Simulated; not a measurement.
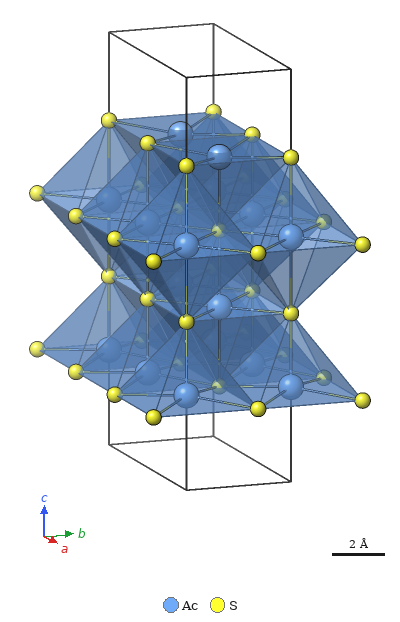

*The input geometry (polyhedral view of the 2 × 1 repeat of the cell, with the vacuum cut short, seen slightly off an axis; polyhedra are completed across the faces of the cell).*

# Single-point calculation, with input and output: AcS

The run: single-point calculation of AcS (slab, 8 atoms in the cell). Method and program: DFT, PBE, plane waves, PAW, no spin polarisation.

### The input
```yaml
crystal:
  lattice:
    - [4.3067911036, 0.0, 0.0]
    - [0.0, 4.3067911036, 0.0]
    - [0.0, 0.0, 24.1360835835]
  atoms:
    - { symbol: Ac, position: [0.0, 0.0, 0.3173016686] }
    - { symbol: S, position: [0.5, 0.5, 0.3066284222] }
    - { symbol: Ac, position: [0.5, 0.5, 0.4366943142] }
    - { symbol: S, position: [0.0, 0.0, 0.4377657124] }
    - { symbol: Ac, position: [0.0, 0.0, 0.5633056834] }
    - { symbol: S, position: [0.5, 0.5, 0.5622342901] }
    - { symbol: Ac, position: [0.5, 0.5, 0.6826983294] }
    - { symbol: S, position: [0.0, 0.0, 0.6933715796] }
basis:
  ecutrho_ratio: 5
kpoints:
  mp_grid: { grid: [8, 8, 1] }
hamiltonian:
  xc: pbe
scf:
  occupations: { method: methfessel_paxton, width: 0.15 }
output:
  forces: true
  eigenvalues: true
efield:
  axis: 3
  dipole_correction: true
  ramp_width: 0.04
accuracy: high
```

Hardware: 2 threads of Arm Neoverse N1, 98 GiB of memory available, shared host.

Launched with:
```bash
dft run input.yaml --threads 2 --pin off --max-ram 5632MiB --backend cpu --events-out ev --progress --plain --runs-dir out
```

### What the program printed
```
Engine: dft, aarch64-unknown-linux-gnu
Pseudopotentials: kind: paw
Pseudopotential: Ac, paw, valence charge 21, recommended cutoff 590 eV (normal), Ac.paw
Pseudopotential: S, paw, valence charge 6, recommended cutoff 420 eV (normal), S.paw
Functional definition: PBE
  parameter kappa = 0.804
  parameter beta = 0.06672455060314922
  exchange = pbe_x(kappa = kappa, mu = beta*pi^2/3)
  correlation = pbe_c(beta = beta)
Crystal: 8 atoms, lattice volume = 447.687 Å³
Basis set: ecut = 590 eV, 14535 PW (Γ), exchange–correlation on 90×90×486 points (8 copies of the dense FFT grid, shifted against one another)
Bands: 65, of which v1, the nominal top of the filled ones, is band 54 counted from 1 (53 counted from 0)
Symmetry: 8 space group operations
k-points: 15 of 64
Non-local potential: Ac, projectors of the file, l = 0: 3, l = 1: 3, l = 2: 3, l = 3: 3
Non-local potential: S, projectors of the file, l = 0: 2, l = 1: 2, l = 2: 2
PAW form: soft (Blöchl's): semilocal exchange-correlation on the pseudo side does not see the compensation charge
PAW one-centre angular grid: Ac, 590 points (default); XC on 64 Gauss nodes
PAW one-centre angular grid: S, 110 points (default); XC on 64 Gauss nodes
Initial density: superposition of atomic densities (neutral atoms: chi_scale 0, normalization atom)
Initial wavefunctions: pseudopotential atomic-orbital guess
Functional: x = pbe(κ = 0.804, μ = 0.2195149727645171), c = pbe(β = 0.06672455060314922)
SCF iter   1: F=—  HF=-67763.972143 eV  |F-HF|=—  |Δ(HF+E_count)|=         —  Δρ=2.28e-2  dr2=9.84e0  ethr=3.10e-3  p=-0.000 e·Å  D=-2.48e-13 V/Å  ΔV_dip=0.00 eV  dr2_dipole=1.33e-7  V_vac-E_F(+/−)=5.46/5.46 eV  ⟨swp⟩=10.1  Hψ=4347  notcnv=0
efield: sawtooth ramp at fractional position 0.9800 (placed from the atoms, in the widest stretch of the axis that holds none; the zero of the levels goes with the place), width 0.0400; the density the first Hamiltonian is built on has a dipole p = -0.000 e·Å; the dipole correction subtracts the counter field D = -2.48e-13 V/Å, which shifts the + side's vacuum level by +0.00 eV against the − side's; the planar-averaged density in the ramp window peaks in size at 1.3e-6 e/Å³
preconditioner: auto → LDOS  [metal: Δε(μ)=0.077 eV  Ē_g=11.939 eV  σ=0.150 eV  W_gap=0.39  n_scr=88 (ndim 8)  ℏωp=13.6 eV  f_vac=0.441  D(μ)=4.05/eV (n_scr^D=8)  β→1.0]
SCF iter   2: F=—  HF=-67762.638552 eV  |F-HF|=—  |Δ(HF+E_count)|=    1.33e0  S|Δr|=    0.00e0  Δρ=2.44e-2  dr2=5.87e0  ethr=3.10e-3  p=-0.000 e·Å  D=-1.16e-4 V/Å  ΔV_dip=0.00 eV  dr2_dipole=4.40e-5  V_vac-E_F(+/−)=1.18/1.17 eV  ⟨swp⟩=7.1  Hψ=2349  notcnv=0  defer=55
SCF iter   3: F=—  HF=-67761.547201 eV  |F-HF|=—  |Δ(HF+E_count)|=    1.09e0  S|Δr|=    0.00e0  Δρ=3.76e-3  dr2=5.94e-1  ethr=3.10e-3  p=-0.000 e·Å  D=-2.26e-5 V/Å  ΔV_dip=0.00 eV  dr2_dipole=2.32e-6  V_vac-E_F(+/−)=3.02/3.02 eV  ⟨swp⟩=5.1  Hψ=1881  notcnv=0  defer=49
SCF iter   4: F=—  HF=-67761.466530 eV  |F-HF|=—  |Δ(HF+E_count)|=   8.07e-2  S|Δr|=    0.00e0  Δρ=2.56e-3  dr2=5.59e-2  ethr=5.50e-4  p=0.000 e·Å  D=8.55e-6 V/Å  ΔV_dip=-0.00 eV  dr2_dipole=2.82e-7  V_vac-E_F(+/−)=2.04/2.04 eV  ⟨swp⟩=3.7  Hψ=1484  notcnv=0  defer=50
SCF iter   5: F=—  HF=-67761.450452 eV  |F-HF|=—  |Δ(HF+E_count)|=   1.61e-2  S|Δr|=    0.00e0  Δρ=5.56e-4  dr2=1.82e-3  ethr=5.18e-5  p=0.000 e·Å  D=1.10e-7 V/Å  ΔV_dip=-0.00 eV  dr2_dipole=1.04e-7  V_vac-E_F(+/−)=1.96/1.96 eV  ⟨swp⟩=2.2  Hψ=1462  notcnv=0  defer=49
SCF iter   6: F=—  HF=-67761.450940 eV  |F-HF|=—  |Δ(HF+E_count)|=   4.88e-4  S|Δr|=    0.00e0  Δρ=1.84e-4  dr2=2.75e-4  ethr=1.69e-6  p=0.000 e·Å  D=2.97e-7 V/Å  ΔV_dip=-0.00 eV  dr2_dipole=1.43e-8  V_vac-E_F(+/−)=1.94/1.94 eV  ⟨swp⟩=2.7  Hψ=1610  notcnv=0  defer=49
SCF iter   7: F=—  HF=-67761.450956 eV  |F-HF|=—  |Δ(HF+E_count)|=   1.61e-5  S|Δr|=    0.00e0  Δρ=4.47e-5  dr2=1.06e-5  ethr=2.55e-7  p=-0.000 e·Å  D=-4.71e-8 V/Å  ΔV_dip=0.00 eV  dr2_dipole=3.34e-10  V_vac-E_F(+/−)=1.91/1.91 eV  ⟨swp⟩=2.5  Hψ=1574  notcnv=0  defer=49
SCF iter   8: F=—  HF=-67761.451275 eV  |F-HF|=—  |Δ(HF+E_count)|=   3.18e-4  S|Δr|=    0.00e0  Δρ=1.71e-5  dr2=4.22e-6  ethr=9.82e-9  p=-0.000 e·Å  D=-4.17e-8 V/Å  ΔV_dip=0.00 eV  dr2_dipole=4.15e-11  V_vac-E_F(+/−)=1.91/1.91 eV  ⟨swp⟩=2.3  Hψ=1300  notcnv=0  defer=49
SCF iter   9: F=—  HF=-67761.451275 eV  |F-HF|=—  |Δ(HF+E_count)|=   2.05e-7  S|Δr|=    0.00e0  Δρ=5.26e-6  dr2=2.68e-7  ethr=3.91e-9  p=-0.000 e·Å  D=-4.83e-8 V/Å  ΔV_dip=0.00 eV  dr2_dipole=2.17e-12  V_vac-E_F(+/−)=1.91/1.91 eV  ⟨swp⟩=2.2  Hψ=1153  notcnv=0  defer=49
SCF iter  10: F=-67761.451275 eV  HF=-67761.451275 eV  |F-HF|=7.20e-9  |Δ(HF+E_count)|=   1.42e-7  S|Δr|=    0.00e0  Δρ=9.74e-7  dr2=5.84e-9  ethr=9.26e-11  p=-0.000 e·Å  D=-1.08e-8 V/Å  ΔV_dip=0.00 eV  dr2_dipole=4.03e-12  V_vac-E_F(+/−)=1.91/1.91 eV  ⟨swp⟩=23.4  Hψ=6158  notcnv=0
SCF 1 converged in 10 iterations: F = -67761.451275 eV  dr2 = 5.84e-9
  greatest PAW one-centre occupation: 0.994 electrons in one spin orbital (limit 2), on the Ac atom at site 0 (counted from 0), in its partial waves of l = 2
```

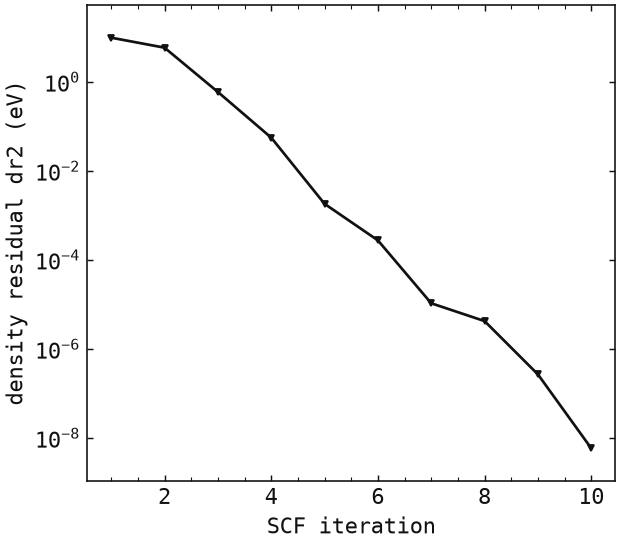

*Convergence of the self-consistent field: density residual dr2 against the SCF iteration.*

The residual falls at every step.

```
SCF converged after 10 iterations
Stability not checked: this state was not tested for a lower state beside it, because cold or Methfessel-Paxton smearing, or corrected tetrahedra, fill the levels in a way that the test cannot read (fill_not_monotonic; see scf.lower_state_search)
Free energy (F): -67761.451275 eV
Harris-Foulkes:  -67761.451275 eV  (|F-HF|=7.20e-9)
Internal energy: -67761.458296 eV  (E = F + TS)
E sigma→0 (E₀):  -67761.453030 eV
Entropy (-TS):   0.007022 eV (0.878 meV/atom)
Fermi energy:    5.845078 eV
Step filling:    the computed levels leave a gap of 0.0556 eV = 0.4 smearing widths at the electron count; against every level under it full and every level over it empty, smearing changes F+E_penalty+E_count by +3.997 meV and its σ→0 estimate by +2.241 meV
Dipole field:    D = -0.000002 V/Å  (p = -0.000004 e·Å, saw-weighted, corrected)
Work function:   Φ+ = 1.9079 eV   Φ− = 1.9079 eV
Levels:          The Fermi level and band energies are counted from a zero that moves with the ramp; work functions are not
--- Per-component energies (eV) ---
  E_band       = -3249.626726
  E_kinetic    = 2019.010291
  E_local      = -74784.753919  (includes V_loc(G=0)·N_el)
  E_nonlocal   = 2635.576534
  E_hartree    = 34947.320527
  E_xc         = -2864.512188
  E_vxc        = -1245.864900  (∫ρ·V_xc dr)
  E_paw        = -49005.738557  (= ΣΔE_a)
  E_vpaw       = -1768.249411  (= ΣTr[D̂ρ^β])
  E_aug_tail   = 0.003198  (compensation charges beyond the density's cutoff)
  E_efield     = 0.000000  (sawtooth field / dipole correction)
  E_vefield    = 0.000000  (∫n·V_field dr)
  E_ewald      = 19291.635817
  E_smearing   = 0.007022  (= −TS)
  E_closure    = 0.000000  (closes the sum)
  Σ components = -67761.451275   (vs F -67761.451275, Δ=0.00e0)
--- Forces (eV/Å), atoms counted from 1 ---
  atom   1  Ac    -0.00000000     0.00000000     0.00960382
  atom   2  S     -0.00000000     0.00000000    -0.00744540
  atom   3  Ac     0.00000000     0.00000000     0.00708732
  atom   4  S      0.00000000     0.00000000    -0.00419724
  atom   5  Ac    -0.00000000     0.00000000    -0.00708566
  atom   6  S     -0.00000000     0.00000000     0.00419559
  atom   7  Ac     0.00000000     0.00000000    -0.00960305
  atom   8  S      0.00000000     0.00000000     0.00744542
  max |Σ_I F_I| component: 7.99e-7 eV/Å
--- Band table (eV; the first three rows and the last of 15) ---
  k-point 0: bands = ["-69.5043", "-69.5043", "-69.4877", "-69.4877", "-69.4876", "-69.4876", "-69.4531", "-69.4531", "-69.4462", "-69.4462", "-68.9830", "-68.9830", "-68.9824", "-68.9824", "-68.9741", "-68.9741", "-68.9737", "-68.9737", "-68.9737", "-68.9737", "-30.2736", "-30.2736", "-29.8141", "-29.7875", "-10.5615", "-10.4768", "-10.1521", "-9.9414", "-9.9414", "-9.9315", "-9.9315", "-9.6522", "-9.5983", "-9.5983", "-9.4519", "-9.4519", "-7.9522", "-7.7728", "-7.5434", "-7.4223", "1.1065", "1.2685", "1.9969", "2.1767", "2.1767", "2.1981", "2.1981", "2.2166", "2.5391", "2.5391", "2.5597", "2.5597", "4.0806", "4.4348", "5.1888", "5.6586", "5.8773", "6.1433", "6.3807", "6.3807", "6.6919", "7.0746", "7.3639", "7.3639", "7.3674"]
  k-point 1: bands = ["-69.5043", "-69.5043", "-69.4877", "-69.4877", "-69.4877", "-69.4876", "-69.4531", "-69.4531", "-69.4461", "-69.4461", "-68.9830", "-68.9830", "-68.9824", "-68.9824", "-68.9741", "-68.9740", "-68.9737", "-68.9737", "-68.9737", "-68.9737", "-30.2716", "-30.2715", "-29.8111", "-29.7866", "-10.6086", "-10.5105", "-10.2907", "-10.1381", "-9.9621", "-9.9247", "-9.9166", "-9.7852", "-9.5836", "-9.5509", "-9.5126", "-9.4466", "-7.7051", "-7.5901", "-7.3725", "-7.2781", "1.0464", "1.1648", "1.7913", "1.8262", "1.9560", "1.9880", "2.0460", "2.0498", "2.1648", "2.3030", "2.3201", "2.3425", "4.4495", "4.7756", "5.4757", "5.9113", "6.1686", "6.2585", "6.3988", "6.4670", "7.0189", "7.3724", "7.3988", "7.4437", "7.7448"]
  k-point 2: bands = ["-69.5043", "-69.5043", "-69.4877", "-69.4877", "-69.4877", "-69.4876", "-69.4531", "-69.4531", "-69.4461", "-69.4461", "-68.9830", "-68.9830", "-68.9824", "-68.9824", "-68.9740", "-68.9740", "-68.9737", "-68.9737", "-68.9737", "-68.9737", "-30.2666", "-30.2666", "-29.8035", "-29.7847", "-10.7512", "-10.6938", "-10.4932", "-10.4749", "-10.0830", "-9.9255", "-9.8839", "-9.8797", "-9.5983", "-9.5452", "-9.4865", "-9.4368", "-7.2400", "-7.2069", "-7.0022", "-6.9552", "0.7441", "0.7518", "1.1822", "1.3228", "1.4921", "1.5113", "1.5507", "1.5726", "1.8680", "1.8894", "1.9785", "2.1639", "5.3512", "5.6106", "5.9588", "6.3515", "6.4939", "6.7286", "6.7849", "6.7905", "7.3526", "7.6276", "7.9272", "8.1843", "8.1940"]
  k-point 14: bands = ["-69.5042", "-69.5042", "-69.4877", "-69.4877", "-69.4877", "-69.4877", "-69.4531", "-69.4531", "-69.4461", "-69.4461", "-68.9830", "-68.9830", "-68.9824", "-68.9824", "-68.9740", "-68.9740", "-68.9737", "-68.9737", "-68.9737", "-68.9737", "-30.2473", "-30.2473", "-29.7744", "-29.7744", "-10.3946", "-10.3946", "-10.3597", "-10.3597", "-10.3310", "-10.3310", "-9.9939", "-9.9939", "-9.8376", "-9.8376", "-9.7880", "-9.7880", "-7.7767", "-7.7767", "-7.4213", "-7.4213", "1.3462", "1.3462", "2.1053", "2.1053", "2.1621", "2.1621", "2.3027", "2.3027", "2.4452", "2.4452", "2.4675", "2.4675", "4.2961", "4.2961", "5.4691", "5.4691", "7.1877", "7.1877", "8.1158", "8.1158", "8.6028", "8.6028", "8.8204", "8.8204", "9.0384"]
```

### Results in brief

| quantity | value |
| --- | --- |
| outcome | converged |
| electrons treated | 108 |
| free energy | −67761.4513 eV |
| Fermi energy | 5.845 eV |
| gap on the k-point mesh | none (metallic) |
| largest force (length of the vector) | 0.010 eV/Å |
| wall time | 83 s (CPU time 2.7 min) |
| peak memory | 1.8 GiB |

### Notes

Settings noted for this run: scf.occupations.method set to methfessel_paxton (from gaussian); scf.occupations.width set to 0.15 (from 0.1); accuracy set to high; basis.ecutwfc removed. Spin–orbit coupling is left out, which matters for Ac.
